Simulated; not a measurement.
## Electronic structure of C5H4ClFN2 in real space

Input file:

```
crystal:
  periodic: [false, false, false]
  atoms:
    - {symbol: C, position_ang: [-0.838305, 0.428320, 1.191003]}
    - {symbol: C, position_ang: [0.027519, -0.788487, 1.079576]}
    - {symbol: C, position_ang: [1.700796, -2.099718, 1.904462]}
    - {symbol: C, position_ang: [0.762512, -2.818778, -0.011237]}
    - {symbol: C, position_ang: [-0.093546, -1.707390, 0.007165]}
    - {symbol: Cl, position_ang: [-1.265440, -1.472725, -1.253224]}
    - {symbol: F, position_ang: [2.602811, -2.290423, 2.864685]}
    - {symbol: N, position_ang: [0.949839, -1.011518, 2.033454]}
    - {symbol: "N", position_ang: [1.674346, -3.022649, 0.948655]}
    - {symbol: H, position_ang: [-0.564567, 0.995343, 2.097846]}
    - {symbol: H, position_ang: [-1.909937, 0.144002, 1.235578]}
    - {symbol: H, position_ang: [-0.724953, 1.073782, 0.295687]}
    - {symbol: H, position_ang: [0.699777, -3.557092, -0.829307]}
basis:
  gaussian: {orbitals: def2-SVPD}
hamiltonian: {xc: pbe0}
output: {forces: true, orbitals: {seedname: orbitals}}
```

Command:

```sh
dft run input.yaml --threads 4 --pin off --max-ram 7830MiB --events-out events.jsonl --progress --plain --runs-dir runs
```

Geometry: PBE-D3(BJ)/def2-SVP.

Theory: isolated molecule in a Gaussian basis; Kohn-Sham density functional theory, functional PBE0.

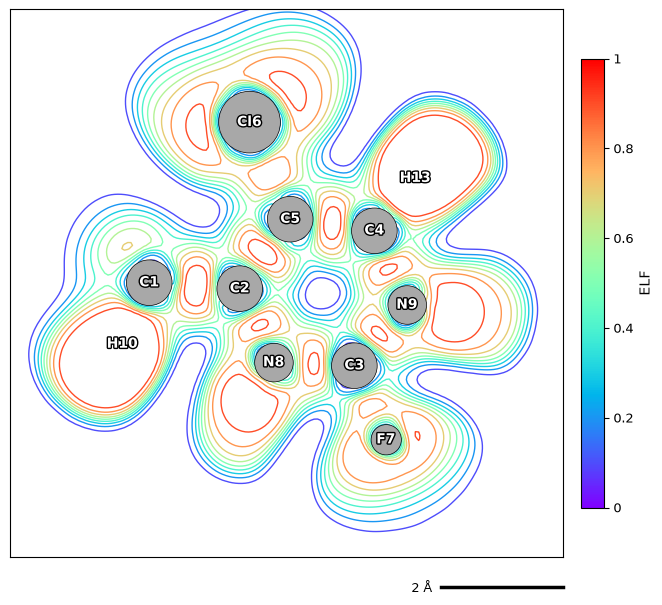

Figure 1. ELF on the plane of atoms C2, C5 and C4. Grey discs cover the atomic cores.

What does the map show?

The section cuts through C, Cl, F, N and H sites. C–N (1.33 Å): the ELF peaks at about 0.90 between the atoms, as expected for a covalent bond. C–F (1.33 Å): the ELF peaks at about 0.85 between the atoms; a polar covalent bond. C–C (1.40 Å): the ELF peaks at about 0.95 between the atoms; a covalent bond. C–Cl (1.74 Å): the ELF peaks at about 0.90 between the atoms, as expected for localised, covalent bonding. C–H (1.10 Å): the ELF climbs to about 1 towards the hydrogen, as it does in any bond to H; an ordinary covalent bond to hydrogen. The ELF also peaks beside F7, N8, N9 and Cl6, away from the bonds: lone-pair regions.

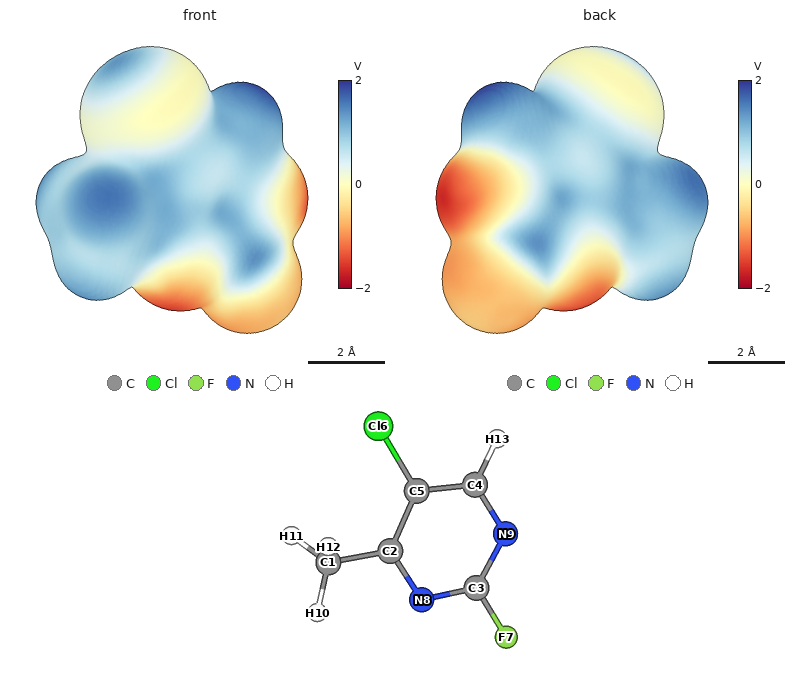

Figure 2. The molecular electrostatic potential painted on the density surface at 0.004 e/bohr³, seen from the front and from behind; the colour scale runs from red (negative) to blue (positive). The bare structure is drawn below in the same view.

Which sites attract a positive test charge, and which a negative one?

A positive charge is drawn to the negative regions and a negative charge to the positive ones. The most negative region (about −1.5 V) lies over N8 and N9, the most positive (about +1.8 V) over H13. Cl6 shows a σ-hole: about +1.3 V at the tip opposite its bond, against about +0.2 V on its flanks.

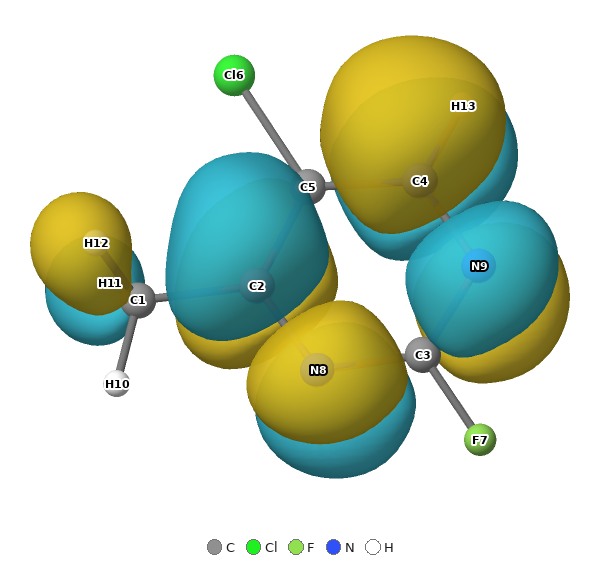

Figure 3. The LUMO at ±0.06 Å⁻³ᐟ² (yellow and cyan are the two phases), seen at a tilt.

Describe this orbital and give its energy.

Its weight (Hirshfeld) is mainly on C4 (about 25 %), C2 (about 20 %), N8 (about 15 %), N9 (about 15 %) and C5 (about 5 %). Its energy is −1.92 eV.

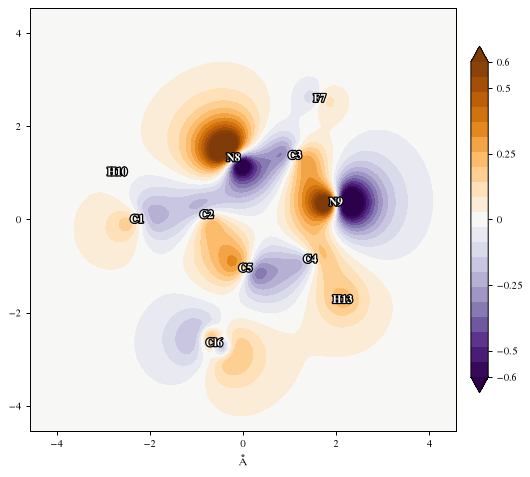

Figure 4. The HOMO−1 on the plane of atoms N8, C3 and N9 (values in Å⁻³ᐟ²; the overall sign is arbitrary).

Where does this orbital lie, and at what energy?

It lies mainly on N8 (about 35 %), N9 (about 35 %) and C3 (about 5 %). Its energy is −8.09 eV.

Run time: the run behind this (13 atoms in its input) took 7.8 s of wall time on 4 threads of Arm Neoverse V1. The host was shared with other jobs. The program was a development build.
